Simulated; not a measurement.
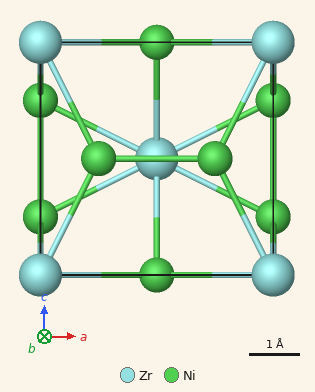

A crystal of ZrNi3 (built on the A15_223 type), before the relaxation. Style: ball-and-stick. Shown: the cell of the calculation, along the b axis.

Level of theory: DFT PBE, scalar-relativistic, plane waves, PAW; settings changed.

Input
```yaml
crystal:
  lattice:
    - [4.748120612, 0.0, 0.0]
    - [0.0, 4.748120612, 0.0]
    - [0.0, 0.0, 4.748120612]
  atoms:
    - { symbol: Zr, position: [0.0, 0.0, 0.0] }
    - { symbol: Zr, position: [0.5, 0.5, 0.5] }
    - { symbol: Ni, position: [0.0, 0.5, 0.25] }
    - { symbol: Ni, position: [0.0, 0.5, 0.75] }
    - { symbol: Ni, position: [0.25, 0.0, 0.5] }
    - { symbol: Ni, position: [0.75, 0.0, 0.5] }
    - { symbol: Ni, position: [0.5, 0.75, 0.0] }
    - { symbol: Ni, position: [0.5, 0.25, 0.0] }
basis:
  ecutwfc: 420
kpoints:
  mp_grid: { grid: [8, 8, 8] }
hamiltonian:
  xc: pbe
scf:
  occupations: { method: gaussian, width: 0.1 }
  mixing: { algorithm: anderson, beta: 0.7 }
output:
  forces: true
  eigenvalues: true
  stress: true
relax:
  adjacent_minimum: "off"
  f_tol: 0.01
  max_steps: 80
  cell: { stress_tol: 0.05 }
```

Launched with:
```bash
dft run input.yaml --threads 1 --pin off --max-ram 2560MiB --backend cpu --events-out ev --progress --plain --runs-dir out
```

> Predict the outcome.

No atom moves by more than 0.005 Å relative to the cell. The volume changes by +1.8 %, with a = b = c 4.748 → 4.776 Å (+0.6 %). Among the contacts that change: Zr1–Ni3 2.654 → 2.670 Å, Ni3–Ni4 2.374 → 2.388 Å. The space group stays Pm-3n (No. 223). Over 1 accepted move (2 points after the start) the energy falls by 2.2 meV per atom. All forces vanish by symmetry, so only the cell relaxes. The pressure goes from 3.00 to 0.03 GPa. The SCF was repeated once at an unchanged geometry on a basis and grid sized afresh for the cell, which shifted the energy by 0.1 meV per atom at most.

The structure at the end:

```
Zr Ni
1.0
     4.77623    0.00000    0.00000
     0.00000    4.77623    0.00000
     0.00000    0.00000    4.77623
Zr Ni
2 6
Direct
  0.00000 0.00000 0.00000
  0.50000 0.50000 0.50000
  0.00000 0.50000 0.25000
  0.00000 0.50000 0.75000
  0.25000 0.00000 0.50000
  0.75000 0.00000 0.50000
  0.50000 0.75000 0.00000
  0.50000 0.25000 0.00000
```

The run behind this (8 atoms in its input) needed 54 s of wall time on one thread of Arm Neoverse V2, with a peak memory of 0.52 GiB. The host was shared, and the program was a development build.
